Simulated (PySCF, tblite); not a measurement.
# C4H11BGe2O: geometry, infrared bands and NMR shifts

What infrared bands and NMR shifts should C4H11BGe2O (`C#CB[C@H]([GeH3])C[O][GeH3]`) show?

Programs: tblite 0.8.0 and PySCF 2.14.0, with density-fitted response routines of our own. Each step states its level of theory. These are calculated values for one molecule in the gas phase, unless marked as measured. Atoms are numbered from 0 throughout.

## Step 1: The starting structure

19 atoms, charge 0, multiplicity 1; geometry from: force field or distance geometry start.

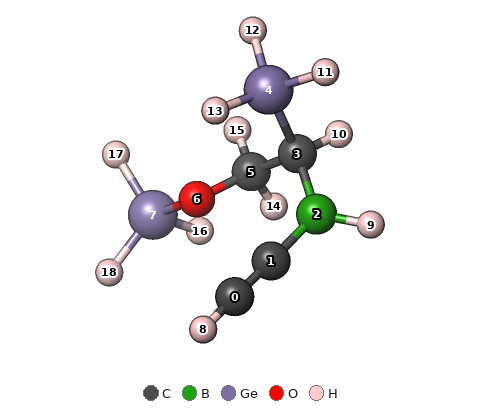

As it starts; carbon dark grey, boron green, germanium purple, oxygen red, hydrogen pink, atoms numbered; sticks join atoms by distance.

## Step 2: Geometry optimisation with GFN2-xTB

The job: settings as JSON, then the geometry in Å.

```
{"job": {"kind": "relax", "xc": "GFN2-xTB", "basis": "xTB"}, "charge": 0, "multiplicity": 1}
C     -1.849900     2.429100     0.851200
C     -1.629500     1.637500    -0.013100
B     -1.341700     0.603300    -1.092100
C     -0.462200    -0.680600    -0.905600
Ge    -1.449700    -2.010500     0.105200
C      0.832400    -0.279000    -0.306000
O      0.779400     0.349200     0.911200
Ge     2.518400     0.694800     1.320100
H     -2.063600     3.155000     1.604400
H     -1.873600     0.793000    -2.140400
H     -0.239400    -1.130400    -1.895000
H     -2.686200    -2.412200    -0.751600
H     -0.565600    -3.271500     0.212400
H     -1.952500    -1.519700     1.448800
H      1.349500     0.438400    -1.004900
H      1.489500    -1.161300    -0.180400
H      3.288900     0.992600     0.003400
H      3.181800    -0.571600     1.974400
H      2.664100     1.953200     2.210100
```

Run with:

```
$ OMP_NUM_THREADS=1 python probes_run.py task.json out
```

This one command runs all jobs of the session in turn.

Standard output:

```text
step      E/eV     max force
  0    -631.70453    2.125
  1    -631.76627    4.859
  2    -631.92481    0.961
  3    -631.97439    0.704
  4    -632.03652    0.473
  5    -632.05456    0.482
  6    -632.08119    0.302
  7    -632.09335    0.337
  8    -632.11745    0.367
  9    -632.13673    0.432
 10    -632.15354    0.382
 11    -632.16609    0.333
 12    -632.18067    0.349
 13    -632.19812    0.367
 14    -632.21560    0.306
 15    -632.22869    0.279
 16    -632.23895    0.249
 17    -632.25075    0.249
 18    -632.26489    0.275
 19    -632.27680    0.218
 20    -632.28494    0.208
 21    -632.29178    0.190
 22    -632.30015    0.231
 23    -632.31045    0.248
 24    -632.31869    0.191
 25    -632.32321    0.123
 26    -632.32571    0.112
 27    -632.32819    0.158
 28    -632.33172    0.208
 29    -632.33605    0.202
 30    -632.34051    0.168
 31    -632.34476    0.184
 32    -632.34922    0.176
 33    -632.35400    0.239
 34    -632.35869    0.241
 35    -632.36282    0.154
 36    -632.36651    0.182
 37    -632.37034    0.167
 38    -632.37469    0.195
 39    -632.37914    0.170
 40    -632.38270    0.125
 41    -632.38569    0.121
 42    -632.38860    0.136
 43    -632.39246    0.158
 44    -632.39782    0.170
 45    -632.40436    0.214
 46    -632.41133    0.195
 47    -632.41838    0.199
 48    -632.42540    0.205
 49    -632.43261    0.189
 50    -632.44002    0.198
 51    -632.44702    0.222
 52    -632.45221    0.247
 53    -632.45864    0.222
 54    -632.46420    0.143
 55    -632.46882    0.157
 56    -632.47186    0.160
 57    -632.47589    0.141
 58    -632.47898    0.126
 59    -632.48194    0.155
 60    -632.48447    0.126
 61    -632.48705    0.142
 62    -632.48997    0.161
 63    -632.49339    0.179
 64    -632.49767    0.172
 65    -632.50201    0.145
 66    -632.50527    0.160
 67    -632.50787    0.147
 68    -632.51062    0.120
 69    -632.51375    0.161
 70    -632.51752    0.208
 71    -632.52114    0.180
 72    -632.52511    0.138
 73    -632.52838    0.113
 74    -632.53185    0.153
 75    -632.53575    0.194
 76    -632.53923    0.123
 77    -632.54166    0.101
 78    -632.54363    0.098
 79    -632.54586    0.175
 80    -632.54914    0.204
 81    -632.55399    0.174
 82    -632.55817    0.122
 83    -632.56068    0.103
 84    -632.56329    0.105
 85    -632.56562    0.131
 86    -632.56867    0.167
 87    -632.57256    0.199
 88    -632.57667    0.152
 89    -632.58054    0.133
 90    -632.58322    0.163
 91    -632.58550    0.141
 92    -632.58843    0.138
 93    -632.59224    0.115
 94    -632.59562    0.122
 95    -632.59814    0.135
 96    -632.59984    0.125
 97    -632.60141    0.100
 98    -632.60297    0.092
 99    -632.60432    0.078
100    -632.60525    0.057
101    -632.60588    0.052
102    -632.60651    0.068
103    -632.60735    0.082
104    -632.60814    0.067
105    -632.60858    0.068
106    -632.60875    0.042
107    -632.60887    0.031
108    -632.60906    0.034
109    -632.60940    0.046
110    -632.60974    0.048
111    -632.60994    0.030
112    -632.61002    0.014
113    -632.61005    0.014
114    -632.61009    0.017
115    -632.61012    0.018
116    -632.61016    0.014
117    -632.61020    0.014
118    -632.61023    0.015
119    -632.61026    0.017
120    -632.61030    0.015
121    -632.61034    0.019
122    -632.61039    0.020
123    -632.61045    0.020
124    -632.61051    0.019
125    -632.61056    0.015
126    -632.61062    0.015
127    -632.61067    0.021
128    -632.61073    0.027
129    -632.61080    0.022
130    -632.61085    0.019
131    -632.61091    0.020
132    -632.61097    0.023
133    -632.61103    0.020
134    -632.61106    0.011
135    -632.61108    0.010
```

Step by step: (not every step is listed)

| step | energy from step 0 (eV) | largest force (eV/Å) |
| --- | --- | --- |
| 0 | 0.0000 | 2.1245 |
| 1 | -0.0617 | 4.8588 |
| 2 | -0.2203 | 0.9611 |
| 3 | -0.2699 | 0.7041 |
| 4 | -0.3320 | 0.4732 |
| 5 | -0.3500 | 0.4824 |
| 6 | -0.3767 | 0.3015 |
| 7 | -0.3888 | 0.3371 |
| 8 | -0.4129 | 0.3674 |
| 20 | -0.5804 | 0.2085 |
| 32 | -0.6447 | 0.1759 |
| 44 | -0.6933 | 0.1701 |
| 56 | -0.7673 | 0.1599 |
| 68 | -0.8061 | 0.1196 |
| 80 | -0.8446 | 0.2038 |
| 92 | -0.8839 | 0.1381 |
| 104 | -0.9036 | 0.0673 |
| 116 | -0.9056 | 0.0139 |
| 128 | -0.9062 | 0.0268 |
| 130 | -0.9063 | 0.0186 |
| 131 | -0.9064 | 0.0199 |
| 132 | -0.9064 | 0.0230 |
| 133 | -0.9065 | 0.0196 |
| 134 | -0.9065 | 0.0114 |
| 135 | -0.9066 | 0.0097 |

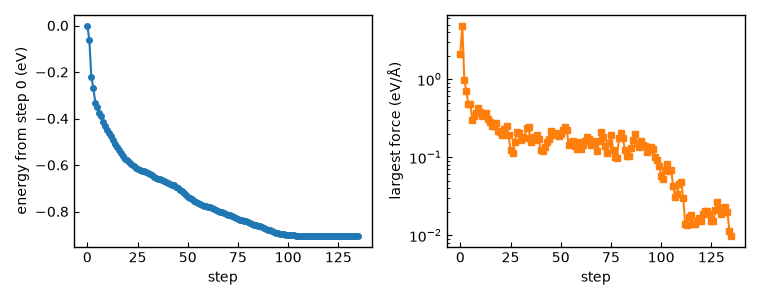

Energy and force, step by step.

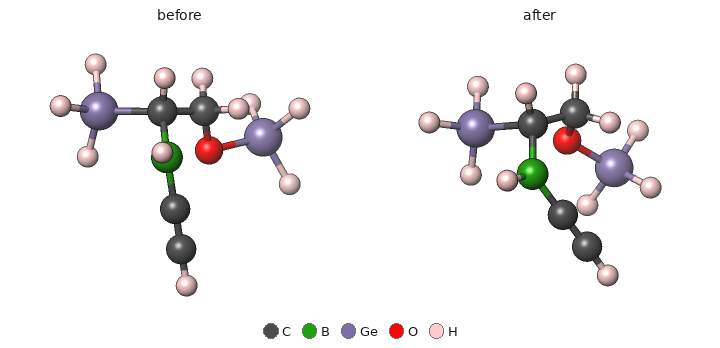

The geometry before (left) and after (right).

Close pairs (by a distance rule), those that changed most:

| bond | before (Å) | after (Å) | change (Å) |
| --- | --- | --- | --- |
| C3–Ge4 | 1.940 | 2.014 | +0.074 |
| O6–Ge7 | 1.820 | 1.753 | -0.067 |
| Ge7–H17 | 1.572 | 1.508 | -0.064 |
| Ge7–H18 | 1.548 | 1.489 | -0.059 |
| Ge7–H16 | 1.554 | 1.500 | -0.054 |
| Ge4–H11 | 1.557 | 1.510 | -0.047 |
| C5–O6 | 1.371 | 1.417 | +0.046 |
| Ge4–H12 | 1.544 | 1.499 | -0.044 |

The final coordinates are the input of the step that follows.

## Step 3: Vibrational analysis with GFN2-xTB

The job: settings as JSON, then the geometry in Å.

```
{"job": {"kind": "ir", "xc": "GFN2-xTB", "basis": "xTB"}, "charge": 0, "multiplicity": 1}
C     -0.801788     2.631365     0.521274
C     -1.115659     1.730828    -0.218262
B     -1.468022     0.565534    -1.102446
C     -0.514694    -0.659206    -1.167682
Ge    -1.270009    -1.911688     0.216924
C      0.919971    -0.457629    -0.708401
O      0.897478    -0.400122     0.707135
Ge     1.930876     0.668177     1.636418
H     -0.563375     3.437404     1.156862
H     -2.484208     0.558544    -1.689097
H     -0.543610    -1.190813    -2.122286
H     -2.518542    -2.565919    -0.325153
H     -0.279522    -3.010544     0.461389
H     -1.655005    -1.283165     1.513947
H      1.357941     0.456382    -1.132598
H      1.545734    -1.306756    -1.016330
H      2.049742     1.973500     0.906071
H      3.294797     0.040106     1.777747
H      1.208093     0.733253     2.936571
```

Standard output:

```text
mode    cm-1     km/mol
  1      28.4      0.73
  2      51.4      0.41
  3      69.3      0.89
  4     104.2      1.16
  5     139.8      0.40
  6     146.7      2.75
  7     169.7      2.12
  8     204.4      4.14
  9     213.4      2.01
 10     265.4      1.53
 11     284.9      0.06
 12     348.4     15.67
 13     472.6     18.70
 14     497.4     90.96
 15     507.8    117.87
 16     542.0     41.29
 17     571.2     74.08
 18     597.4     83.30
 19     649.4     40.11
 20     657.5      9.46
 21     699.8     33.74
 22     731.9     64.71
 23     742.9    184.07
 24     764.4    426.25
 25     790.5    231.79
 26     830.4    194.78
 27     837.1     15.55
 28     844.3    139.78
 29     874.0    140.12
 30     906.7      6.22
 31     972.4     92.51
 32     992.9     56.09
 33    1041.7     85.25
 34    1096.4     52.08
 35    1181.9    118.93
 36    1226.3      2.05
 37    1262.7     34.05
 38    1338.1     12.46
 39    1491.6      0.63
 40    1915.7    152.25
 41    1921.8    250.37
 42    1989.3    364.03
 43    2016.6    521.07
 44    2078.3    241.08
 45    2089.9    539.36
 46    2187.5     28.57
 47    2609.3    143.48
 48    2850.1     66.15
 49    2879.7     69.39
 50    2923.6     60.78
 51    3336.3      0.97
```

The strongest bands and the atoms that carry them (share of the mass-weighted mode):

| cm⁻¹ | km/mol | atoms |
| --- | --- | --- |
| 764 | 426.2 | H12 32 %, H13 28 %, H11 25 % |
| 790 | 231.8 | H18 50 %, H17 25 %, H16 20 % |
| 830 | 194.8 | H17 50 %, H16 40 % |
| 1922 | 250.4 | H11 70 %, H12 21 % |
| 1989 | 364.0 | H16 72 %, H17 21 % |
| 2017 | 521.1 | H12 64 %, H11 27 % |
| 2078 | 241.1 | H13 73 %, H12 12 %, H18 11 % |
| 2090 | 539.4 | H18 77 %, H13 11 % |

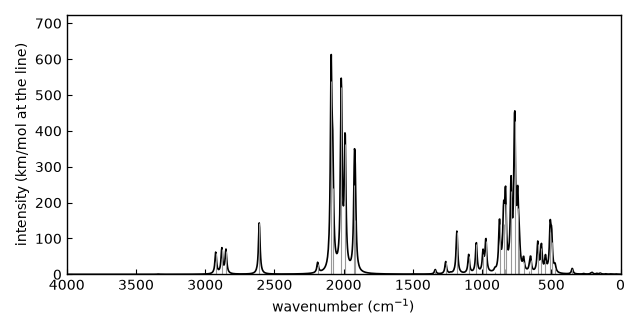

The infrared spectrum from these modes, unscaled. Lines are broadened to a width of 14 cm⁻¹ (Lorentzian).

## Step 4: NMR shieldings: PBE0/pcSseg-1

Settings changed since step 3:

```diff
@@ -1,2 +1,2 @@
-{"job": {"kind": "ir", "xc": "GFN2-xTB", "basis": "xTB"}, "charge": 0, "multiplicity": 1}
+{"job": {"kind": "nmr", "xc": "PBE0", "basis": "pcSseg-1"}, "charge": 0, "multiplicity": 1}
 C     -0.801788     2.631365     0.521274
```

With the program's defaults for keys left out, this is: GIAO PBE0/pcSseg-1 NMR shielding, non-relativistic, gas phase.

Standard output:

```text
coarse grid: 73104 points
cycle   1  E = -4411.5470873871  dE = -4.683e-01  |g| = 1.398e+00  |ddm| = 4.130e+00
cycle   2  E = -4411.2635955794  dE =  2.835e-01  |g| = 1.794e+00  |ddm| = 2.031e+00
cycle   3  E = -4411.6986068313  dE = -4.350e-01  |g| = 4.220e-01  |ddm| = 1.556e+00
cycle   4  E = -4411.7315432442  dE = -3.294e-02  |g| = 1.201e-01  |ddm| = 3.449e-01
cycle   5  E = -4411.7329609537  dE = -1.418e-03  |g| = 7.418e-02  |ddm| = 1.168e-01
cycle   6  E = -4411.7343206028  dE = -1.360e-03  |g| = 9.673e-03  |ddm| = 5.414e-02
cycle   7  E = -4411.7343353508  dE = -1.475e-05  |g| = 2.871e-03  |ddm| = 8.818e-03
cycle   8  E = -4411.7343371158  dE = -1.765e-06  |g| = 6.195e-04  |ddm| = 2.857e-03
final grid: 152416 points
cycle   9  E = -4411.7343324597  dE =  6.964e-09  |g| = 9.057e-04  |ddm| = 2.725e-03
cycle  10  E = -4411.7343320180  dE =  4.417e-07  |g| = 1.578e-03  |ddm| = 2.137e-03
cycle  11  E = -4411.7343326557  dE = -6.377e-07  |g| = 2.969e-04  |ddm| = 1.339e-03
cycle  12  E = -4411.7343326770  dE = -2.128e-08  |g| = 2.403e-05  |ddm| = 2.119e-04
cycle  13  E = -4411.7343326771  dE = -1.201e-10  |g| = 9.715e-06  |ddm| = 2.534e-05
converged SCF energy = -4411.7343326771

GIAO shielding tensors (ppm)
atom      isotropic    diamagn.    paramagn.     s11        s22        s33       span
  0 C       56.104     262.835    -206.731      7.530     19.538    141.243    133.713
  1 C       85.899     256.252    -170.353    -22.117     -8.927    288.740    310.857
  2 B       36.794     193.467    -156.673    -42.342     24.057    128.668    171.011
  3 C      135.058     256.712    -121.654     92.040    138.028    175.106     83.066
  4 Ge    1579.018    2755.053   -1176.035   1518.267   1541.442   1677.346    159.078
  5 C      116.288     244.979    -128.692     93.438    101.007    154.417     60.979
  6 O      317.664     408.145     -90.481    258.251    338.763    355.979     97.729
  7 Ge    1404.119    2757.380   -1353.261   1280.422   1301.098   1630.838    350.416
  8 H       27.306      34.063      -6.757     23.928     26.414     31.576      7.648
  9 H       25.133      28.664      -3.531     21.862     25.209     28.327      6.465
 10 H       28.855      31.632      -2.777     24.217     27.348     35.001     10.784
 11 H       28.137      29.084      -0.947     21.304     22.370     40.736     19.431
 12 H       27.762      29.651      -1.889     20.844     23.827     38.617     17.773
 13 H       27.944      30.100      -2.157     20.769     24.913     38.149     17.380
 14 H       27.644      32.264      -4.620     23.603     27.543     31.785      8.182
 15 H       27.547      31.149      -3.603     22.415     26.652     33.572     11.157
 16 H       26.549      30.823      -4.274     19.663     24.106     35.878     16.215
 17 H       26.842      28.911      -2.069     19.728     22.212     38.586     18.858
 18 H       26.999      30.500      -3.501     20.049     23.276     37.672     17.623
```

Run time: 78 s. Hardware: 1 thread of Arm Neoverse V2, shared host; peak memory 1.1 GiB.

Shifts follow as δ = σ(reference) − σ, with reference shieldings (ppm) from runs at the same level and on the same kind of geometry: 1H TMS 31.72, 13C TMS 186.9, 17O H2O 336.1, 11B BF3·OEt2 100.1, 73Ge GeMe4 1331. The references are single molecules in the gas phase, so shifts against H2O, NH3, PH3, H3PO4 or CFCl3 are not on the usual liquid scales and can be off by tens of ppm. Atoms listed in one row are averaged.

| atoms | environment | σ (ppm) | δ (ppm) |
| --- | --- | --- | --- |
| C0 | terminal alkyne carbon | 56.1 | 130.8 |
| C1 | alkyne carbon | 85.9 | 101.0 |
| C5 | sp3 CH2 bonded to O | 116.3 | 70.6 |
| C3 | sp3 CH bonded to B and Ge | 135.1 | 51.9 |
| H9 | hydrogen on a boron bonded to 2 C | 25.13 | 6.58 |
| H16, H17, H18 | hydrogen on a germanium bonded to O | 26.80 | 4.92 |
| H8 | hydrogen on a terminal alkyne carbon | 27.31 | 4.41 |
| H15 | hydrogen on an sp3 CH2 bonded to O | 27.55 | 4.17 |
| H14 | hydrogen on an sp3 CH2 bonded to O | 27.64 | 4.07 |
| H11, H12, H13 | hydrogen on a germanium bonded to C | 27.95 | 3.77 |
| H10 | hydrogen on an sp3 CH bonded to B and Ge | 28.86 | 2.86 |
| B2 | boron bonded to 2 C, H | 36.8 | 63.3 |
| Ge7 | germanium bonded to O, 3 H | 1404 | -73 |
| Ge4 | germanium bonded to C, 3 H | 1579 | -248 |
| O6 | oxygen bonded to C, Ge | 317.7 | 18.4 |

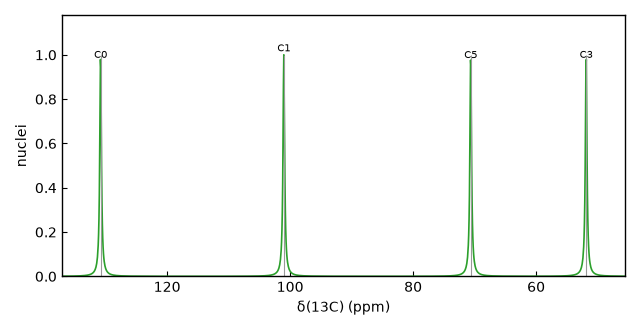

13C lines at the computed shifts, without couplings. Lines are broadened to a width of 0.32 ppm (Lorentzian).

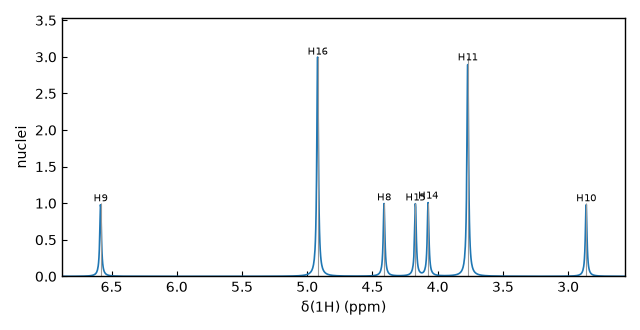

1H lines at the computed shifts, without couplings. Lines are broadened to a width of 0.01 ppm (Lorentzian).

Charges from the same density, by scheme (e):

| atoms | Mulliken | IAO | Hirshfeld | ESP fit |
| --- | --- | --- | --- | --- |
| C0 | -0.26 | -0.19 | -0.07 | -0.34 |
| C1 | -0.01 | -0.12 | -0.10 | -0.13 |
| B2 | 0.39 | 0.09 | 0.14 | 0.31 |
| C3 | -0.70 | -0.45 | -0.16 | -0.19 |
| Ge4 | 0.24 | 0.51 | 0.30 | 0.24 |
| C5 | 0.17 | -0.04 | 0.00 | 0.00 |
| O6 | -0.77 | -0.62 | -0.21 | -0.31 |
| Ge7 | 0.54 | 0.74 | 0.39 | 0.34 |

ESP fit charges:

C0 -0.34; C1 -0.13; B2 0.31; C3 -0.19; Ge4 0.24; C5 0.00; O6 -0.31; Ge7 0.34; H8 0.29; H9 -0.11; H10 0.08; H11 -0.10; H12 -0.05; H13 -0.04; H14 0.08; H15 0.07; H16 -0.04; H17 -0.07; H18 -0.03

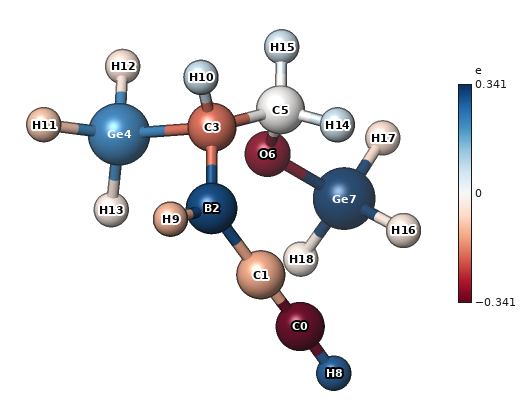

ESP fit charges, as colours on the atoms.

Mayer bond orders: C0–C1 2.46, C1–B2 1.07, B2–C3 0.99, C3–Ge4 0.84, C3–C5 1.00, C5–O6 0.88, O6–Ge7 0.76.

## Step 5: Results

| quantity | value |
| --- | --- |
| strongest single infrared mode (GFN2-xTB) | 2090 cm⁻¹, 539 km/mol |
| zero-point energy (GFN2-xTB) | 77.1 kcal/mol |
| 13C shifts against TMS (PBE0/pcSseg-1) | 130.8, 101.0, 70.6, 51.9 ppm |
| 1H shifts against TMS (PBE0/pcSseg-1, means over atoms taken as alike) | 6.58, 4.92, 4.41, 4.17, 4.07, 3.77, 2.86 ppm |
| 11B shifts against BF3·OEt2 (PBE0/pcSseg-1) | 63.3 ppm |
| 73Ge shifts against GeMe4 (PBE0/pcSseg-1) | -73, -248 ppm |
| 17O shifts against H2O (PBE0/pcSseg-1) | 18.4 ppm |

Relaxing lowered the energy by 0.907 eV in 135 steps; the close pair that moved most is C3–Ge4, from 1.940 to 2.014 Å. No mode is imaginary among the 51: a minimum at this level. The strongest single mode, at 2090 cm⁻¹, moves mainly H18. GFN2-xTB is a fitted tight-binding method: band positions and strengths are rough. Its intensities can rank the bands wrongly. At PBE0/pcSseg-1: The largest span, 350 ppm, is at Ge7, where the paramagnetic term is -1353 ppm. Spin-orbit coupling is left out, which matters for shieldings and couplings at and beside the heavy atoms.
